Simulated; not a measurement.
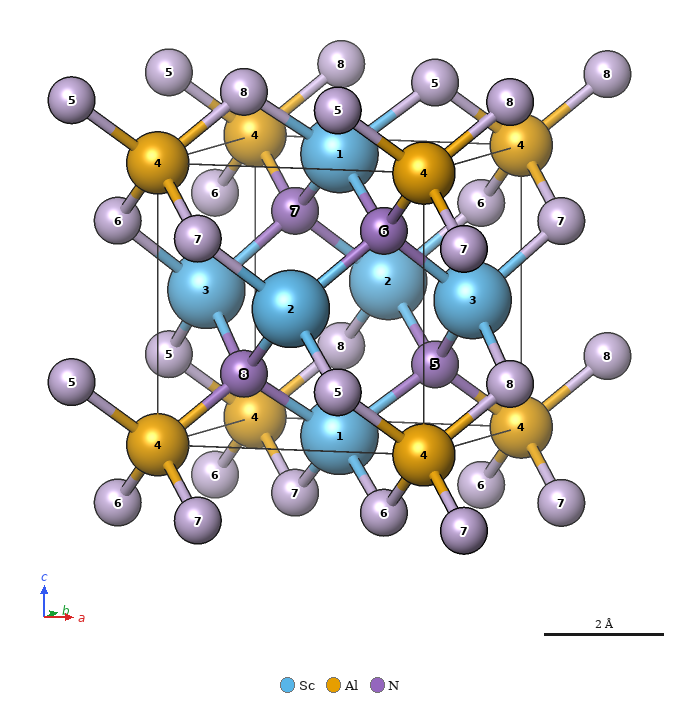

The structure (ball-and-stick view of the cell of the calculation, seen slightly off an axis; neighbours outside the cell are drawn fainter; atoms are numbered from 1 in the order of the input).

# Field-gradient calculation of Sc$_{3}$AlN$_{4}$

- system: Sc$_{3}$AlN$_{4}$ (P-43m, 8 atoms in the cell)
- method: DFT PBE, scalar-relativistic, plane waves, PAW, no spin polarisation

It belongs to a series of runs on one base structure; here: field gradients and polarisation. Figures and captions count atoms from 1; the log counts them from 0 in places.

## Input file
```yaml
crystal:
  lattice:
    - [4.7691441667, 0.0, 0.0]
    - [0.0, 4.7691441667, 0.0]
    - [0.0, 0.0, 4.7691441667]
  atoms:
    - { symbol: Sc, position: [0.5, 0.5, 0.0] }
    - { symbol: Sc, position: [0.5, 0.0, 0.5] }
    - { symbol: Sc, position: [0.0, 0.5, 0.5] }
    - { symbol: Al, position: [0.0, 0.0, 0.0] }
    - { symbol: "N", position: [0.7629407808, 0.7629407808, 0.2370592192] }
    - { symbol: "N", position: [0.7629407808, 0.2370592192, 0.7629407808] }
    - { symbol: "N", position: [0.2370592192, 0.7629407808, 0.7629407808] }
    - { symbol: "N", position: [0.2370592192, 0.2370592192, 0.2370592192] }
basis:
  ecutwfc: 420
kpoints:
  mp_grid: { grid: [6, 6, 6] }
hamiltonian:
  xc: pbe
scf:
  occupations: { method: fixed }
output:
  forces: true
  stress: true
  eigenvalues: true
  efg: {}
  polarization: {}
checkpoint:
  read: start.run
  write: ck
  compress: false
  write_wavefunctions: false
  write_every: 100000
```

Hardware: 4 threads of AMD EPYC (Zen 5), 64 GiB of memory available, shared host.

Launched with:
```bash
dft run input.yaml --threads 4 --pin off --max-ram 12288MiB --backend cpu --events-out ev --progress --plain --runs-dir out
```

## Log
```
Engine: dft, x86_64-unknown-linux-gnu
Pseudopotentials: kind: paw
Pseudopotential: Sc, paw, valence charge 11, recommended cutoff 420 eV (normal), Sc.paw
Pseudopotential: Al, paw, valence charge 3, recommended cutoff 420 eV (normal), Al.paw
Pseudopotential: N, paw, valence charge 5, recommended cutoff 420 eV (normal), N.paw
Functional definition: PBE
  parameter kappa = 0.804
  parameter beta = 0.06672455060314922
  exchange = pbe_x(kappa = kappa, mu = beta*pi^2/3)
  correlation = pbe_c(beta = beta)
Crystal: 8 atoms, lattice volume = 108.473 Å³
Basis set: ecut = 420 eV, 2103 PW (Γ), exchange–correlation on 64×64×64 points (8 copies of the dense FFT grid, shifted against one another)
Bands: 36, of which v1, the nominal top of the filled ones, is band 28 counted from 1 (27 counted from 0)
Symmetry: 24 space group operations
Space group: P-43m (ITA 215), of the structure as read, at distance tolerance 4.8e-5 Å
k-points: 20 of 216 (time reversal used)
Non-local potential: Sc, projectors of the file, l = 0: 3, l = 1: 2, l = 2: 3, l = 3: 1
Non-local potential: Al, projectors of the file, l = 0: 2, l = 1: 2, l = 2: 1
Non-local potential: N, projectors of the file, l = 0: 2, l = 1: 2, l = 2: 1
PAW form: soft (Blöchl's): semilocal exchange-correlation on the pseudo side does not see the compensation charge
PAW one-centre angular grid: Sc, 590 points (default); XC on 64 Gauss nodes
PAW one-centre angular grid: Al, 110 points (default); XC on 64 Gauss nodes
PAW one-centre angular grid: N, 110 points (default); XC on 64 Gauss nodes
Initial density: read from a saved state, or passed on in memory by an earlier SCF of this step, an earlier step, the calling program or the single point that the run made first
Initial wavefunctions: pseudopotential atomic-orbital guess
Functional: x = pbe(κ = 0.804, μ = 0.2195149727645171), c = pbe(β = 0.06672455060314922)
iter 1 solved again at ethr=2.50e-8 eV; its pass at ethr=3.10e-3 eV (dr2=1.40e-5 eV) is discarded
SCF iter   1: F=—  HF=-8492.695466 eV  |F-HF|=—  |Δ(HF+E_count)|=         —  Δρ=1.72e-7  dr2=2.64e-11  ethr=2.50e-8  ⟨swp⟩=2.9  Hψ=4200  notcnv=0  defer=111
eigensolver tolerance schedule: the retry pair's looser diagonalisation over-reported the residual by 529090.94 of it (diagonalisation noise at an unbounded share of the residual, at the tolerance the schedule requests for it); recorded, not acted on — ethr = c·dr2/N_el stays at c = 1.0e-1
preconditioner: auto → Resta (q_TF=auto, 2.444 Å⁻¹)  ε∞=6.8  [insulator: Δε(μ)=2.451 eV  Ē_g=8.402 eV  n_scr=26 (ndim 8)  ℏωp=20.2 eV  f_vac=0.000  ε∞_Penn≈6.8]
SCF iter   2: F=-8492.695466 eV  HF=-8492.695466 eV  |F-HF|=9.09e-12  |Δ(HF+E_count)|=   2.16e-9  Δρ=1.38e-7  dr2=1.57e-11  ethr=1.00e-12  ⟨swp⟩=10.7  Hψ=3143  notcnv=0
SCF 1 converged in 2 iterations: F = -8492.695466 eV  dr2 = 1.57e-11
  greatest PAW one-centre occupation: 0.998 electrons in one spin orbital (limit 2), on the Sc atom at site 2 (counted from 0), in its partial waves of l = 0
NSCF: frozen V_eff on 23 k-points
SCF converged after 2 iterations
Free energy (F): -8492.695466 eV
Harris-Foulkes:  -8492.695466 eV  (|F-HF|=9.09e-12)
Internal energy: -8492.695466 eV  (E = F + TS)
E sigma→0 (E₀):  -8492.695466 eV
Fermi energy:    7.995236 eV
--- Per-component energies (eV) ---
  E_band       = -434.545887
  E_kinetic    = 1338.658558
  E_local      = -3447.029700  (includes V_loc(G=0)·N_el)
  E_nonlocal   = 433.801722
  E_hartree    = 1197.413564
  E_xc         = -599.364912
  E_vxc        = -730.176614  (∫ρ·V_xc dr)
  E_paw        = -3840.535870  (= ΣΔE_a)
  E_vpaw       = -424.627411  (= ΣTr[D̂ρ^β])
  E_aug_tail   = 0.000421  (compensation charges beyond the density's cutoff)
  E_ewald      = -3575.639250
  E_smearing   = -0.000000  (= −TS)
  E_closure    = 0.000000  (closes the sum)
  Σ components = -8492.695466   (vs F -8492.695466, Δ=0.00e0)
--- Forces (eV/Å), atoms counted from 1 ---
  atom   1  Sc    -0.00000000    -0.00000000     0.00000000
  atom   2  Sc    -0.00000000    -0.00000000     0.00000000
  atom   3  Sc     0.00000000     0.00000000    -0.00000000
  atom   4  Al    -0.00000000    -0.00000000    -0.00000000
  atom   5  N      0.00056549     0.00056549    -0.00056549
  atom   6  N      0.00056549    -0.00056549     0.00056549
  atom   7  N     -0.00056549     0.00056549     0.00056549
  atom   8  N     -0.00056549    -0.00056549    -0.00056549
  max |Σ_I F_I| component: 1.03e-16 eV/Å
--- Stress (GPa, compression-positive) ---
       -0.003066      -0.000000       0.000000
       -0.000000      -0.003066      -0.000000
        0.000000      -0.000000      -0.003066
  P = ⅓ Tr σ = -0.0031 GPa (-0.031 kbar)
--- PAW observables at the nuclei: V_zz in 10²¹ V/m², potentials from the cell's mean, atoms counted from 1 ---
  atom   1  Sc V_zz =    +2.733130   η = 0.0000   by run symmetry: allowed
            electrostatic potential = -2369.830347 V   contact ρ = none
  atom   2  Sc V_zz =    +2.733130   η = 0.0000   by run symmetry: allowed
            electrostatic potential = -2369.830347 V   contact ρ = none
  atom   3  Sc V_zz =    +2.733130   η = 0.0000   by run symmetry: allowed
            electrostatic potential = -2369.830347 V   contact ρ = none
  atom   4  Al V_zz =    -0.000000   η = 0.0000   by run symmetry: forbidden
            electrostatic potential = -1230.126496 V   contact ρ = none
  atom   5  N  V_zz =    +2.484567   η = 0.0000   by run symmetry: allowed
            electrostatic potential = -516.532907 V   contact ρ = none
  atom   6  N  V_zz =    +2.484567   η = 0.0000   by run symmetry: allowed
            electrostatic potential = -516.532907 V   contact ρ = none
  atom   7  N  V_zz =    +2.484567   η = 0.0000   by run symmetry: allowed
            electrostatic potential = -516.532907 V   contact ρ = none
  atom   8  N  V_zz =    +2.484567   η = 0.0000   by run symmetry: allowed
            electrostatic potential = -516.532907 V   contact ρ = none
--- Band table (eV; the first three rows and the last of 20) ---
  k-point 0: bands = ["-39.2314", "-39.1810", "-39.1810", "-18.1224", "-18.1224", "-18.1224", "-17.8626", "-17.8626", "-17.8626", "-17.8142", "-17.8142", "-17.8142", "-4.9522", "-3.4094", "-3.4094", "-3.4094", "3.7222", "5.2897", "5.2897", "6.4865", "6.4865", "6.4865", "6.8522", "6.8522", "6.8522", "7.9952", "7.9952", "7.9952", "10.4459", "10.7860", "10.7860", "10.7860", "12.6107", "12.8573", "12.8573", "13.8001"]
  k-point 1: bands = ["-39.2285", "-39.1840", "-39.1810", "-18.1124", "-18.1124", "-18.1042", "-17.8677", "-17.8677", "-17.8636", "-17.8364", "-17.8194", "-17.8194", "-4.8573", "-3.5062", "-3.4126", "-3.4126", "3.8226", "5.2336", "5.4379", "6.3594", "6.3950", "6.3950", "6.7014", "6.9868", "6.9868", "7.8285", "7.9439", "7.9439", "10.7147", "10.7575", "10.7575", "10.9199", "12.6895", "12.8472", "12.8671", "13.5164"]
  k-point 2: bands = ["-39.2207", "-39.1916", "-39.1809", "-18.0895", "-18.0895", "-18.0539", "-17.8946", "-17.8834", "-17.8834", "-17.8657", "-17.8271", "-17.8271", "-4.6055", "-3.7627", "-3.4191", "-3.4191", "4.0614", "5.1721", "5.8297", "5.9582", "6.2801", "6.2801", "6.5036", "7.2282", "7.2282", "7.3937", "7.7970", "7.7970", "10.7127", "10.7127", "10.9522", "11.5959", "12.3372", "12.7772", "13.2498", "13.5080"]
  k-point 19: bands = ["-39.1976", "-39.1976", "-39.1976", "-18.2437", "-18.0370", "-18.0370", "-18.0370", "-17.8728", "-17.8728", "-17.7759", "-17.7759", "-17.7759", "-4.1741", "-3.6586", "-3.6586", "-3.6586", "4.1253", "4.9424", "4.9424", "4.9424", "7.1248", "7.1248", "7.1633", "7.1633", "7.1633", "7.1857", "7.1857", "7.1857", "11.8659", "12.8403", "12.8403", "12.8403", "13.2169", "13.2169", "13.2169", "13.3363"]
--- Formal polarisation (Berry phase): one branch of a lattice of values; only differences between neighbouring runs are physical ---
  axis  mesh            electronic          ionic      p = total  spread (rad)  least overlap  resolved gap  δp at fixed H ≤   (phases in cycles; p mod 1; gap in eV; gap and δp judge the states as solved, not the mesh's step, its correction or the SCF's stop)
  b1    6×6×6           0.00000000    21.00000000    21.00000000      0.072659         0.9536        2.4506           3.3e-6
  b2    6×6×6          -0.00000000    21.00000000    21.00000000      0.072659         0.9536        2.4506           3.3e-6
  b3    6×6×6          -0.00000000    21.00000000    21.00000000      0.072659         0.9536        2.4506           3.3e-6
  quantum along a1:   0.04396622 e/Å² =    70.441645 µC/cm²
  quantum along a2:   0.04396622 e/Å² =    70.441645 µC/cm²
  quantum along a3:   0.04396622 e/Å² =    70.441645 µC/cm²
  P = (  0.92329055,   0.92329055,   0.92329055) e/Å² = ( 1479.274554,  1479.274554,  1479.274554) µC/cm²  (mod the quanta)
```

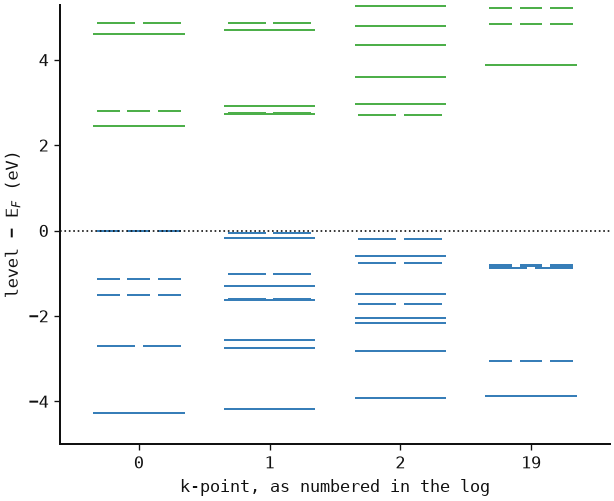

Kohn–Sham levels near the Fermi level (dotted) at the few k-points that the log prints; levels within 0.02 eV of each other stand side by side. Among these points the highest filled and lowest empty levels are 2.45 eV apart, which is the gap on the mesh.

## Summary

```csv
quantity,value
outcome,converged
space group (tolerance 0.01 Å),P-43m (215)
electrons treated,56
free energy,−8492.6955 eV
Fermi energy,7.995 eV
gap on the k-point mesh,2.45 eV
pressure,0.00 GPa
field gradient V_zz (10²¹ V/m²),"Sc 2.73, Sc 2.73, Sc 2.73, Al 0.0000, N 2.48, N 2.48, N 2.48, N 2.48"
largest force (length of the vector),0.001 eV/Å
wall time,2.8 s (CPU time 9.1 s)
peak memory,0.67 GiB
```
